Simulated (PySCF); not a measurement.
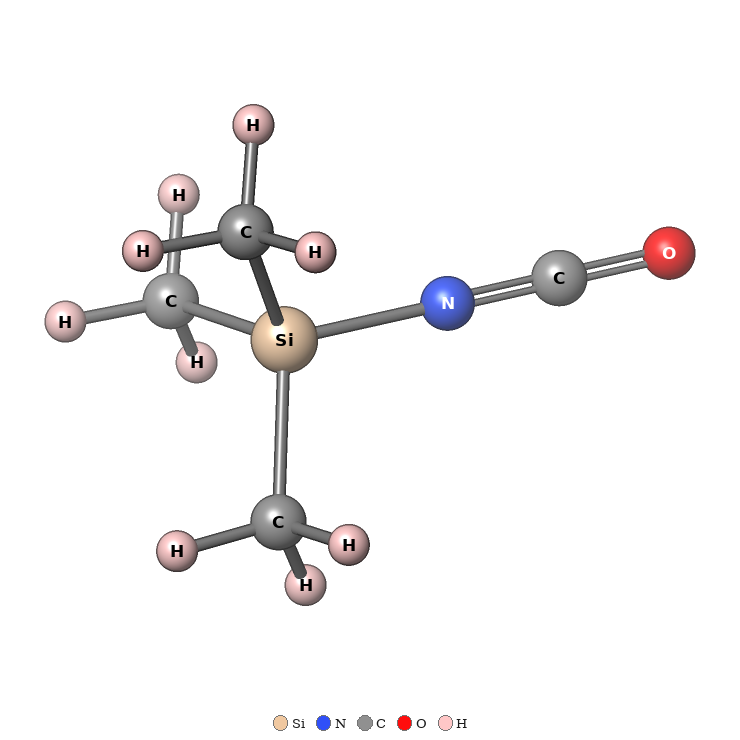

Orthographic view. Distant atoms are faded towards the background colour. Computed geometry: PBE0-D3(BJ)/def2-SVP optimisation. No frequency run is at hand to confirm it as a minimum.

> Write the InChI string.

InChI=1S/C4H9NOSi/c1-7(2,3)5-4-6/h1-3H3

The PBE0-D3(BJ)/def2-SVP geometry optimisation behind this (16 atoms in its input) took 5.2 min on one thread of Intel Xeon at 2.5 GHz, with a peak memory of 0.59 GiB. The host was shared, so the time is rough.
